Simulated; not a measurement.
**SiNH₅SO₂: single-point calculation**

System: SiNH₅SO₂, SMILES NS.O[Si]O.
Method: PBE0/6-31G*, RKS, dispersion D3(BJ)-ATM.

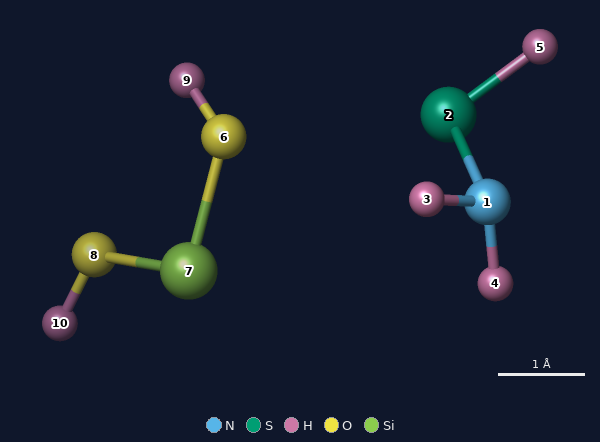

**Figure 1.** The input geometry (ball-and-stick view, seen at a tilt; atoms are numbered from 1 in the order of the input). Bond lengths as drawn: H–N 1.01 Å, H–O 0.96 Å, H–S 1.34 Å, N–S 1.72 Å and O–Si 1.64 to 1.66 Å.

Input file
```yaml
crystal:
  periodic: [false, false, false]
  atoms:
    - {symbol: N, position_ang: [-0.162760, -0.507400, -0.231700]}
    - {symbol: S, position_ang: [0.168270, 0.954370, 0.610330]}
    - {symbol: H, position_ang: [0.015040, -1.300690, 0.375430]}
    - {symbol: H, position_ang: [-1.135990, -0.524720, -0.519210]}
    - {symbol: H, position_ang: [1.115440, 1.378440, -0.234860]}
    - {symbol: O, position_ang: [-0.719030, 0.733540, 3.131490]}
    - {symbol: Si, position_ang: [-2.305840, 0.312780, 3.165840]}
    - {symbol: O, position_ang: [-2.815340, 1.279480, 4.419060]}
    - {symbol: H, position_ang: [-0.418400, 1.387160, 3.772700]}
    - {symbol: H, position_ang: [-3.745710, 1.217890, 4.647860]}
basis:
  gaussian: {orbitals: "6-31G*"}
hamiltonian: {xc: {name: PBE0}, dispersion: d3bjatm}
```

Hardware: 1 thread of Intel Xeon @ 2.70GHz, 189 GiB of memory available, shared host.

Run as:
```bash
dft run input.yaml --threads 1 --pin off --max-ram 2610MiB --events-out events.jsonl --progress --plain --runs-dir runs
```

Log
```
Functional definition: PBE0
  name "PBE0"
  parameter a = 0.25
  parameter kappa = 0.804
  parameter beta = 0.06672455060314922
  exchange = (1 - a)*pbe_x(kappa = kappa, mu = beta*pi^2/3) + a*exact_x
  correlation = pbe_c(beta = beta)
882 factors; integrals over basis functions are off by at most 8.8e-4 eV
mean field evaluation 1: about -24354.0436 eV, gradient 7.5e1 eV
mean field evaluation 2: about -24337.5592 eV, gradient 1.2e2 eV
mean field evaluation 4: about -24363.9480 eV, gradient 4.6e0 eV
mean field evaluation 8: about -24364.3025 eV, gradient 2.9e-1 eV
mean field evaluation 16: about -24364.3025 eV, gradient 1.1e-4 eV
mean field -24364.30250924 eV, -895.3716024970 hartree, gradient 2.0e-5 eV, S^2 0.000000; 0 other end points of the search recorded, 0 dependent functions left out
reference -24364.30253532 eV, -895.3716034556 hartree; 29, 29 occupied and 64, 64 virtual orbitals, 882 factors
Total energy: -24364.48323764 eV, -895.3782441436 hartree
```

Summary

| quantity | value |
| --- | --- |
| outcome | converged |
| total energy | −895.378244 hartree |
| SCF energy | −895.371603 hartree |
| dispersion energy | −0.006641 hartree |
| basis functions | 93 |
| SCF solution under orbital rotations | stable |
| wall time | 2.8 s |
| peak memory | 0.18 GiB |
